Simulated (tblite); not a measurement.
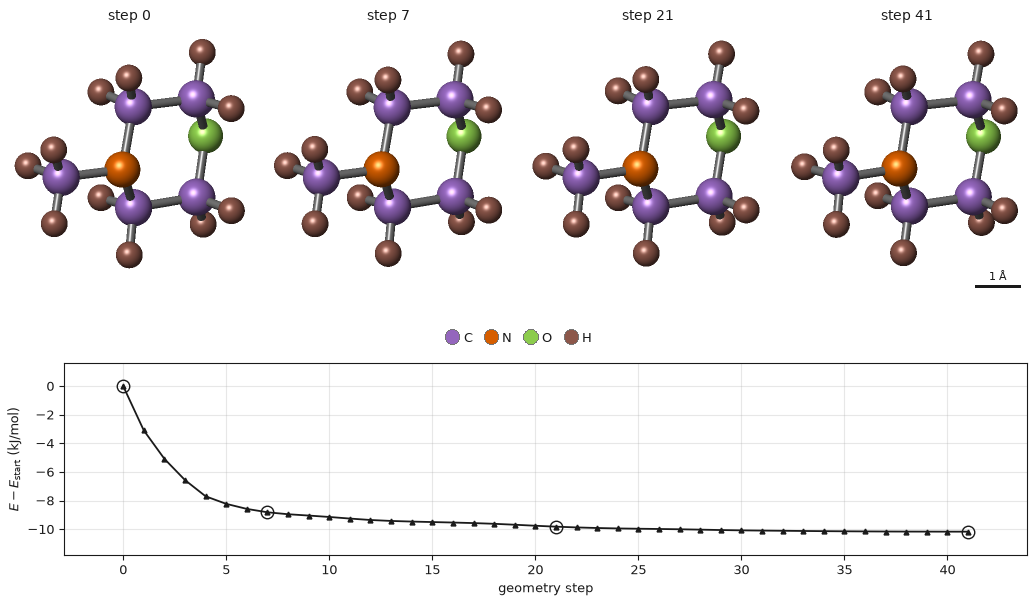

Frames of a relaxation of C₅H₁₁NO, marked on the history of the run. Style: ball-and-stick. Shown at a tilt.

These are results of GFN2-xTB geometry optimisation, gas phase (tblite), not measurements. 

### Describe the path.

The atom that moves furthest after the best rigid fit is an H atom (0.13 Å). By element the largest moves are H 0.13 Å, C 0.07 Å, N 0.05 Å, O 0.05 Å. Some distances before and after: C–O 1.430 → 1.408 Å, C–N 1.472 → 1.453 Å, C–H 1.116 → 1.101 Å, C–C 1.543 → 1.528 Å. Bond angles that change, for instance: H–C–H 107.4° → 109.5°, C–C–H 111.1° → 108.9°, N–C–H 109.5° → 111.5°. After 41 geometry steps the energy has fallen by 10.2 kJ/mol. From step 0 to 7: an H atom moves most (0.06 Å), energy −8.82 kJ/mol. From step 7 to 21: an H atom moves most (0.05 Å), energy −1.01 kJ/mol. From step 21 to 41: an H atom moves most (0.06 Å), energy −0.35 kJ/mol.

```csv
step,"E − E(0), kJ/mol"
0,0.00
1,-3.10
2,-5.08
3,-6.57
4,-7.70
5,-8.23
6,-8.58
7,-8.82
8,-8.95
9,-9.05
10,-9.15
12,-9.36
13,-9.42
15,-9.50
17,-9.57
18,-9.62
20,-9.76
21,-9.82
23,-9.92
25,-9.97
26,-9.99
28,-10.03
30,-10.08
31,-10.10
33,-10.13
34,-10.14
36,-10.16
38,-10.17
39,-10.17
41,-10.17
```

Run time: the GFN2-xTB geometry optimisation behind this (18 atoms in its input) took 0.17 s of wall time on one thread of Arm Neoverse V2, with a peak memory of 0.18 GiB. The host was shared, so the time is rough.
